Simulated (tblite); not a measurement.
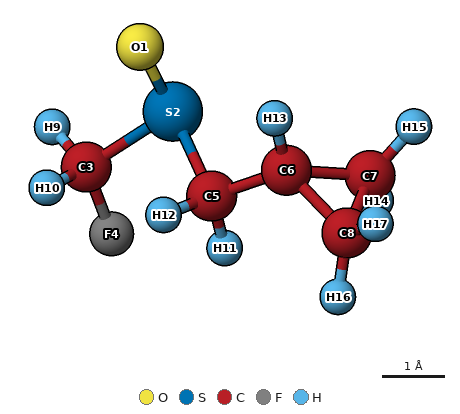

Starting structure of C5H9FOS. The picture is a ball-and-stick view, seen at a tilt.

Method: GFN2-xTB geometry optimisation, gas phase (tblite 0.8.0).

```xyz
17

O     1.5070    2.1502    0.2800
S     1.5484    0.6563    0.2399
C     2.7738    0.1647   -1.0004
F     2.7269   -1.1664   -1.2265
C     0.1091    0.0540   -0.6758
C    -1.1454    0.3242    0.0900
C    -1.6383   -0.6521    1.1211
C    -2.3764   -0.4835   -0.1673
H     3.7687    0.4315   -0.6502
H     2.5537    0.6800   -1.9420
H     0.2370   -1.0168   -0.8728
H     0.0693    0.5769   -1.6416
H    -1.2843    1.3858    0.2980
H    -1.0871   -1.5784    1.2781
H    -2.0923   -0.2437    2.0278
H    -2.3398   -1.2981   -0.8772
H    -3.3373    0.0273   -0.1415
```

Predict the outcome.

Answer. O1 moves most after the best rigid fit: 0.068 Å. Largest moves by element: O 0.068 Å, S 0.065 Å, H 0.043 Å, F 0.040 Å, C 0.030 Å. Near-neighbour distances that change, for instance: S2–C3 1.812 → 1.884 Å, S2–C5 1.809 → 1.859 Å, O1–S2 1.495 → 1.460 Å, C3–F4 1.351 → 1.361 Å. Among the angles between lasting bonds that change: O1–S2–C3 108.0° → 103.3°, O1–S2–C5 108.9° → 106.1°, H11–C5–H12 108.1° → 110.6°. The energy falls by 0.155 eV in 26 geometry steps.

Final geometry:

```xyz
17

O     1.5143    2.1030    0.2310
S     1.5400    0.6450    0.3029
C     2.7986    0.1675   -1.0145
F     2.7645   -1.1746   -1.2380
C     0.0815    0.0529   -0.6865
C    -1.1722    0.3368    0.0874
C    -1.6405   -0.6418    1.1216
C    -2.4024   -0.4865   -0.1590
H     3.7926    0.4356   -0.6515
H     2.5628    0.6914   -1.9427
H     0.2222   -1.0139   -0.8471
H     0.0916    0.5882   -1.6360
H    -1.3111    1.3897    0.2993
H    -1.0655   -1.5444    1.2629
H    -2.0796   -0.2619    2.0306
H    -2.3417   -1.2812   -0.8869
H    -3.3620    0.0059   -0.1339
```

The end point in the same view:

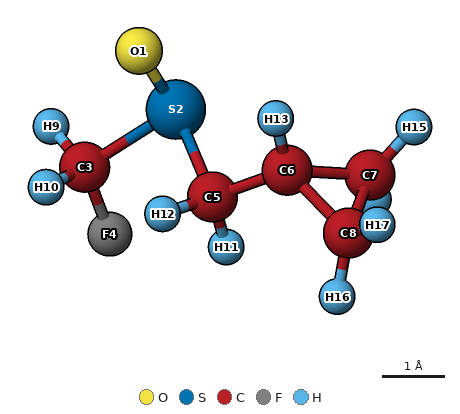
